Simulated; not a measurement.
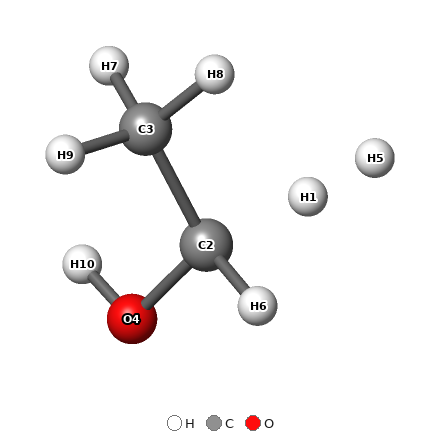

The system is the reacting system C₂H₇O (fragments C₂H₆O + H where the first distance is long, H₂ + C₂H₅O where the second is long), spin multiplicity 2; the picture shows the reference structure. The first coordinate is: distance H1–H5 (bond that forms); the second: distance H1–C2 (bond that breaks). Relaxed at each point: all other coordinates. The grid has 10 × 10 points. Points are written as (first, second). Energies: kJ/mol, counted from the lowest grid point. In part of the range the unrestricted reference is strongly spin-contaminated. Level of theory: UKS PBE0-D4/def2-SVP.

Its coordinates:

```xyz
10

H    -0.9225    0.8787   -0.6262
C     0.2242    0.0790   -0.5478
C     0.4675   -0.0578    0.9250
O     0.0148   -1.0762   -1.2479
H    -1.7511    1.4002   -0.6281
H     0.9455    0.7066   -1.0896
H    -0.3764   -0.5683    1.4204
H     0.5753    0.9302    1.3956
H     1.3827   -0.6408    1.1282
H    -0.5600   -1.6517   -0.7297
```

Range: distance H1–H5 (bond that forms) from 0.666 to 2.166 Å; distance H1–C2 (bond that breaks) from 0.963 to 2.763 Å.

### What will the energy surface look like?

The lowest grid point is at (0.762 Å, 2.763 Å). It lies in a valley that leaves the map towards separated partners. Some other grid points that lie below all their computed neighbours, which need not make them true minima: (1.210 Å, 1.238 Å) (42 kJ/mol higher). The energy also falls towards the edge at (2.166 Å, 1.078 Å) (32 kJ/mol above the lowest), where a further well may lie outside the range. The highest grid point, (2.166 Å, 2.763 Å), lies 393 kJ/mol above the lowest. On the interpolated surface the lowest path from the side where the first distance is long, about (2.17 Å, 1.12 Å), to the side where the second distance is long, (0.762 Å, 2.763 Å), has its top at about (1.08 Å, 1.26 Å), about 11 kJ/mol above the start and 41 kJ/mol above the end.

```tsv
second ↓, first →	0.666	0.762	0.895	1.046	1.210	1.385	1.570	1.762	1.961	2.166
2.763	20	0	22	78	152	230	299	348	377	393
2.517	21	0	21	76	147	222	287	333	361	377
2.278	24	2	20	73	141	210	269	310	336	351
2.047	31	7	22	70	132	193	244	278	299	311
1.826	45	17	25	65	117	167	206	231	245	252
1.616	68	33	30	57	95	129	155	170	177	181
1.419	104	57	38	47	65	83	96	102	106	107
1.238	156	93	54	42	42	45	47	48	48	48
1.078	238	159	99	67	51	43	38	35	33	32
0.963	345	254	180	136	110	94	85	79	76	74
```

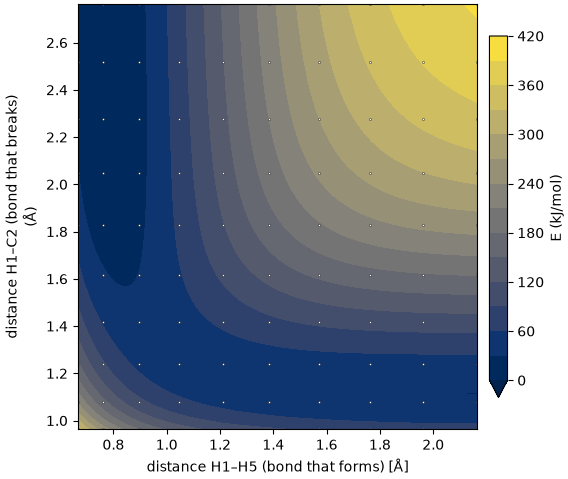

The picture shows filled contours, dots at the grid points. Between grid points the surface is interpolated.

Each point was launched as `dft run input.yaml --threads 1 --pin off --max-ram 2560MiB --backend cpu --events-out ev --progress --plain --runs-dir out`. Time for the 100 points that were run: 33 min on 1 thread of Arm Neoverse V2, with other jobs on the host.
